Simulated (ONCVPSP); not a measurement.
# An ONCV potential for Br, from input to tests

Do these settings give a usable potential? It is generated, then checked for transferability, scattering, ghosts and hardness.

The numbers are computed with ONCVPSP 4.0.1 (LDA (Perdew-Wang 92), scalar-relativistic, spin-unpolarised reference atom).

## (1) Starting point

The settings as typed:

```
element                 : bromine (Br, Z = 35)
type                    : optimised norm-conserving Vanderbilt (ONCV)
frozen core             : [Ne]
valence charge          : 25
reference configuration : 3s2 3p6 3d10 4s2 4p5
partial waves           : 3s+4s: rc 0.75 bohr, ncon 5, nbas 9, qcut 15.6 1/bohr, 2 projectors; 3p+4p: rc 0.80 bohr, ncon 4, nbas 8, qcut 20.2 1/bohr, 2 projectors; 3d: rc 0.95 bohr, ncon 3, nbas 7, qcut 17 1/bohr, 1 projector
local potential         : polynomial inside 0.60 bohr (lpopt 5, dvloc0 2 Ha)
core correction         : not asked for
```

## (2) Generating the potential

Contents of Br.dat:

```
# ATOM AND REFERENCE CONFIGURATION
# atsym  z   nc   nv     iexc    psfile
  Br 35.00    3    5  -001012      upf
#
#   n    l    f
    1    0    2.00
    2    0    2.00
    2    1    6.00
    3    0    2.00
    3    1    6.00
    3    2   10.00
    4    0    2.00
    4    1    5.00
#
# PSEUDOPOTENTIAL AND OPTIMIZATION
# lmax
    2
#
#   l,   rc,      ep,       ncon, nbas, qcut
    0    0.75    0.00    5    9   15.60
    1    0.80    0.00    4    8   20.20
    2    0.95    0.00    3    7   17.00
#
# LOCAL POTENTIAL
# lloc, lpopt,  rc(5),   dvloc0
    4    5    0.60    2.00
#
# VANDERBILT-KLEINMAN-BYLANDER PROJECTORs
# l, nproj, debl
    0    2    3.70
    1    2    0.30
    2    1    1.90
#
# MODEL CORE CHARGE
# icmod, fcfact, rcfact
    0    0.00    0.00
#
# LOG DERIVATIVE ANALYSIS
# epsh1, epsh2, depsh
  -10.00    5.00    0.04
#
# OUTPUT GRID
# rlmax, drl
    6.00    0.01
#
# TEST CONFIGURATIONS
# ncnf
    4
# nvcnf
#   n    l    f
    5
    3    0    2.00
    3    1    6.00
    3    2   10.00
    4    0    2.00
    4    1    4.00
#
    5
    3    0    2.00
    3    1    6.00
    3    2   10.00
    4    0    2.00
    4    1    3.00
#
    5
    3    0    2.00
    3    1    6.00
    3    2   10.00
    4    0    2.00
    4    1    2.00
#
    5
    3    0    2.00
    3    1    6.00
    3    2   10.00
    4    0    2.00
    4    1    1.00
#
```

Command:

```
$ oncvpsp.x < Br.dat > Br.out
```

The output, Br.out (without the consistency checks and plot data):

```text
ONCVPSP  (Optimized Norm-Conservinng Vanderbilt PSeudopotential)
scalar-relativistic version 4.0.1

#   n    l    f        energy (Ha)
    1    0    2.00    -4.8861623E+02
    2    0    2.00    -6.3596222E+01
    2    1    6.00    -5.6147416E+01
    3    0    2.00    -8.7166957E+00
    3    1    6.00    -6.3652385E+00
    3    2   10.00    -2.4621334E+00
    4    0    2.00    -7.4674844E-01
    4    1    5.00    -2.9408599E-01

Reference configufation results
  iterations    24
  all-electron total energy (Ha)   -2.60311556D+03

Begin loop to  construct optimized pseudo wave functions
and semi-local pseudopoentials for all angular momenta

Calculating optimized projector #   1

 for l=   0

    Fraction of norm inside rc  0.842206
    Optimizing pswf for qcut=  15.62 a_B^-1,  ecut= 122.07 Ha
    Residual kinetic energy error=  1.93D-04 Ha

    Energy error per electron        Cutoff
         Ha          eV             Ha
         0.01000     0.27211       89.73
         0.00100     0.02721      108.31
         0.00010     0.00272      168.06
         0.00001     0.00027      400.49

Calculating optimized projector #   2

 for l=   0

    Fraction of norm inside rc  0.049585
    Optimizing pswf for qcut=  15.62 a_B^-1,  ecut= 122.07 Ha
    Residual kinetic energy error=  5.54D-05 Ha

    Energy error per electron        Cutoff
         Ha          eV             Ha
         0.01000     0.27211       75.53
         0.00100     0.02721       99.12
         0.00010     0.00272      117.35
         0.00001     0.00027      187.37

Calculating optimized projector #   1

 for l=   1

    Fraction of norm inside rc  0.858518
    Optimizing pswf for qcut=  20.22 a_B^-1,  ecut= 204.43 Ha
    Residual kinetic energy error=  3.13D-08 Ha

    Energy error per electron        Cutoff
         Ha          eV             Ha
         0.01000     0.27211       60.67
         0.00100     0.02721       74.16
         0.00010     0.00272      105.39
         0.00001     0.00027      144.11

Calculating optimized projector #   2

 for l=   1

    Fraction of norm inside rc  0.034113
    Optimizing pswf for qcut=  20.22 a_B^-1,  ecut= 204.43 Ha
    Residual kinetic energy error=  4.60D-09 Ha

    Energy error per electron        Cutoff
         Ha          eV             Ha
         0.01000     0.27211       46.74
         0.00100     0.02721       62.41
         0.00010     0.00272       76.89
         0.00001     0.00027      135.25

Calculating optimized projector #   1

 for l=   2

    Fraction of norm inside rc  0.890911
    Optimizing pswf for qcut=  17.00 a_B^-1,  ecut= 144.50 Ha
    Residual kinetic energy error=  3.20D-06 Ha

    Energy error per electron        Cutoff
         Ha          eV             Ha
         0.01000     0.27211      100.38
         0.00100     0.02721      116.11
         0.00010     0.00272      128.52
         0.00001     0.00027      138.09

Construct Vanderbilt / Kleinmman-Bylander projectors

B matrix Hermiticity error, ll=   0
   1   2    2.2580E-03

  Orthonormal projector coefficients  4.4685E+01  4.4352E+00

B matrix Hermiticity error, ll=   1
   1   2    1.2511E-03

  Orthonormal projector coefficients  1.3638E+01  2.0758E+00

Pseudoatom total energy -407.886753

Diagnostic tests using Vanderbilt-Kleinman-Bylander pseudopotentials
  1 or more projectors used as specified by nproj input data

   l    rcore       rmatch      e in        delta e   norm test  slope test

   0   0.7506421   0.7734332  -8.7166957  -0.0000134   1.0003802   1.0004180
   0   0.7506421   0.7734332  -0.7467484   0.0000849   1.0002344   1.0001848

   1   0.8016978   0.8260391  -6.3652385   0.0000172   1.0003417   1.0003995
   1   0.8016978   0.8260391  -0.2940860   0.0000594   1.0002664   1.0002019

   2   0.9535691   0.9825215  -2.4621334  -0.0000547   0.9999763   1.0000122

 Testing for bound ghosts
   n   l    E NL Schr. Eq   E Basis Diag.   E Cutoff

   1   0       -8.716709       -8.716646    620.12
   2   0       -0.746663       -0.256497    620.12

   2   1       -6.365221       -6.365129    472.09
   3   1       -0.294027        0.280448    472.09

   3   2       -2.462188       -2.461882    203.53

 Testing for highly-localized positive-energy ghosts
       l    <radius>/rc     E Basis Diag.   E Cutoff

Test configuration 0

   n   l     f        eae           eps        diff
   1   0  2.0000 -488.61623129
   2   0  2.0000  -63.59622155
   2   1  6.0000  -56.14741622
   3   0  2.0000   -8.71669569   -8.71670906   -1.34D-05
   3   1  6.0000   -6.36523848   -6.36522129    1.72D-05
   3   2 10.0000   -2.46213337   -2.46218807   -5.47D-05
   4   0  2.0000   -0.74674844   -0.74666349    8.49D-05
   4   1  5.0000   -0.29408599   -0.29402660    5.94D-05

    Total energies and differences
      AE_ref= -2.60311556D+03  AE_tst= -2.60311556D+03  dif=  0.00D+00
      PS_ref= -4.07886753D+02  PS_tst= -4.07886753D+02  dif=  6.82D-13
      PSP excitation error= -6.82D-13

Test configuration 1

   n   l     f        eae           eps        diff
   1   0  2.0000 -489.03448699
   2   0  2.0000  -64.01094848
   2   1  6.0000  -56.56263978
   3   0  2.0000   -9.12914438   -9.12932571   -1.81D-04
   3   1  6.0000   -6.77757650   -6.77770727   -1.31D-04
   3   2 10.0000   -2.87380295   -2.87392253   -1.20D-04
   4   0  2.0000   -1.12422470   -1.12412029    1.04D-04
   4   1  4.0000   -0.64797327   -0.64788925    8.40D-05

    Total energies and differences
      AE_ref= -2.60311556D+03  AE_tst= -2.60264869D+03  dif=  4.67D-01
      PS_ref= -4.07886753D+02  PS_tst= -4.07419862D+02  dif=  4.67D-01
      PSP excitation error= -1.22D-05

Test configuration 2

   n   l     f        eae           eps        diff
   1   0  2.0000 -489.52047698
   2   0  2.0000  -64.49022595
   2   1  6.0000  -57.04283281
   3   0  2.0000   -9.60387381   -9.60441779   -5.44D-04
   3   1  6.0000   -7.25207254   -7.25253209   -4.60D-04
   3   2 10.0000   -3.34706733   -3.34733967   -2.72D-04
   4   0  2.0000   -1.54601324   -1.54590641    1.07D-04
   4   1  3.0000   -1.04476420   -1.04466819    9.60D-05

    Total energies and differences
      AE_ref= -2.60311556D+03  AE_tst= -2.60180562D+03  dif=  1.31D+00
      PS_ref= -4.07886753D+02  PS_tst= -4.06576745D+02  dif=  1.31D+00
      PSP excitation error= -6.64D-05

Test configuration 3

   n   l     f        eae           eps        diff
   1   0  2.0000 -490.06524433
   2   0  2.0000  -65.02466228
   2   1  6.0000  -57.57865758
   3   0  2.0000  -10.13109651  -10.13223525   -1.14D-03
   3   1  6.0000   -7.77891541   -7.77992094   -1.01D-03
   3   2 10.0000   -3.87206153   -3.87259167   -5.30D-04
   4   0  2.0000   -2.00278712   -2.00270587    8.13D-05
   4   1  2.0000   -1.47594795   -1.47586296    8.50D-05

    Total energies and differences
      AE_ref= -2.60311556D+03  AE_tst= -2.60054808D+03  dif=  2.57D+00
      PS_ref= -4.07886753D+02  PS_tst= -4.05319079D+02  dif=  2.57D+00
      PSP excitation error= -1.87D-04

Test configuration 4

   n   l     f        eae           eps        diff
   1   0  2.0000 -490.66333507
   2   0  2.0000  -65.60844083
   2   1  6.0000  -58.16434395
   3   0  2.0000  -10.70465346  -10.70665531   -2.00D-03
   3   1  6.0000   -8.35192411   -8.35372823   -1.80D-03
   3   2 10.0000   -4.44256646   -4.44347909   -9.13D-04
   4   0  2.0000   -2.48823087   -2.48821691    1.40D-05
   4   1  1.0000   -1.93546357   -1.93542588    3.77D-05

    Total energies and differences
      AE_ref= -2.60311556D+03  AE_tst= -2.59884478D+03  dif=  4.27D+00
      PS_ref= -4.07886753D+02  PS_tst= -4.03615565D+02  dif=  4.27D+00
      PSP excitation error= -4.07D-04
```

Wall time 3.4 s (1 thread of Intel Xeon Platinum 8488C, shared host).

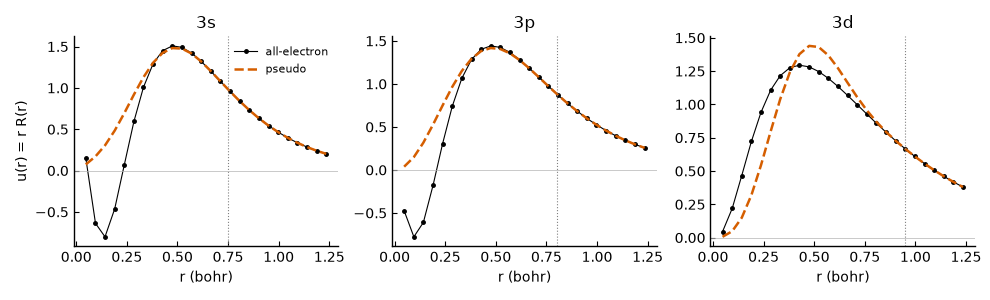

Bound waves of the atom and their pseudo partners (3s, 3p, 3d), with the matching radii dotted. The curves join 26 sampled radii, too few to resolve the innermost nodes.

## (3) The configuration tests of the same run

Excitation and ionisation energies from 3s2 3p6 3d10 4s2 4p5, with the error of the potential.

| valence configuration | charge | ΔE all-electron (eV) | error AE − PS (meV) |
| --- | --- | --- | --- |
| 3s2 3p6 3d10 4s2 4p4 | +1 | 12.704 | -0.3 |
| 3s2 3p6 3d10 4s2 4p3 | +2 | 35.645 | -1.8 |
| 3s2 3p6 3d10 4s2 4p2 | +3 | 69.865 | -5.1 |
| 3s2 3p6 3d10 4s2 4p1 | +4 | 116.214 | -11 |

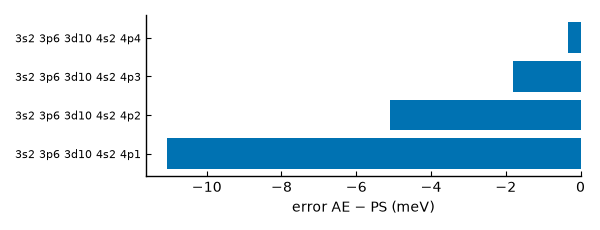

Error of the potential in each test configuration.

## (4) Logarithmic derivatives

Taken from the files of the generation run. The phase is arctan(r·R′/R) of the radial function R, unwrapped, with energies in Ha. A pole is an energy at which the radial function vanishes at the test radius. The pseudo phase is shifted by a multiple of π to meet the all-electron one at the reference energy. Levels narrower than the energy grid can be missing from the poles. The last column is the largest difference on the grid between −0.5 and +0.5 Ha.

```tsv
channel	radius (bohr)	reference (Ha)	poles AE	poles PS	window around the reference with phases within 0.05 rad (Ha)	largest difference near zero (rad)
s	0.76	-0.75	-4.48	-4.48	the whole range	0.000
p	0.81	-0.29	-3.36	-3.36	the whole range	0.000
d	0.97	-2.46	-1.26	-1.23	below 1.7	0.022
```

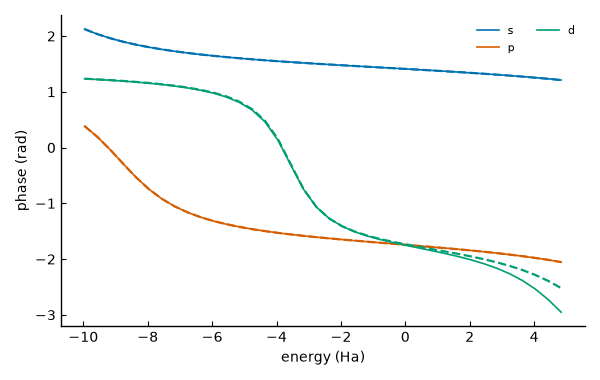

All-electron (solid) and pseudo (dashed) phases against energy.

## (5) Convergence and ghost test

From the same output: the cutoffs (Ha) at which the residual kinetic energy of the hardest occupied pseudo-wave falls to 1 and 0.1 mHa per electron are 116 Ha and 168 Ha.

The program's own ghost test: no bound ghost flagged; no localised positive-energy state flagged.

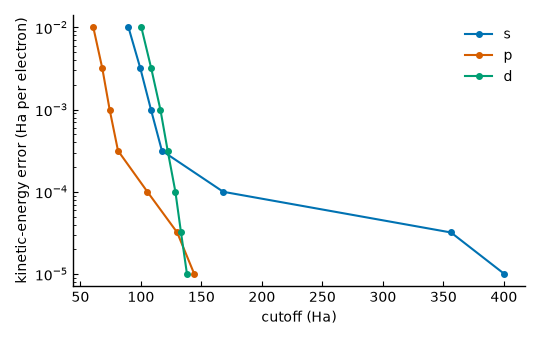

Convergence profile of the first projector's wave in each channel.

## (6) Summary of results

| quantity | value |
| --- | --- |
| cutoffs for 1 and 0.1 mHa per electron, occupied waves | 116 Ha and 168 Ha |
| bound ghosts | none found |
| GHOST(+) flags | none at low energy |
| largest test error (AE − PS) | -11 meV, for 3s2 3p6 3d10 4s2 4p1 |
| largest phase difference near zero energy, channels read | 0.022 rad |

**Reading.** By total energies transferability is good: the largest error is 11 meV on 116.2 eV, for 3s2 3p6 3d10 4s2 4p1. The potential is very hard: the looser tolerance needs 116 Ha. The program's ghost test flags no bound state. Near zero energy the phases of the channels with partial waves agree within 0.022 rad. These are tests on the free atom; a crystal test is still owed.
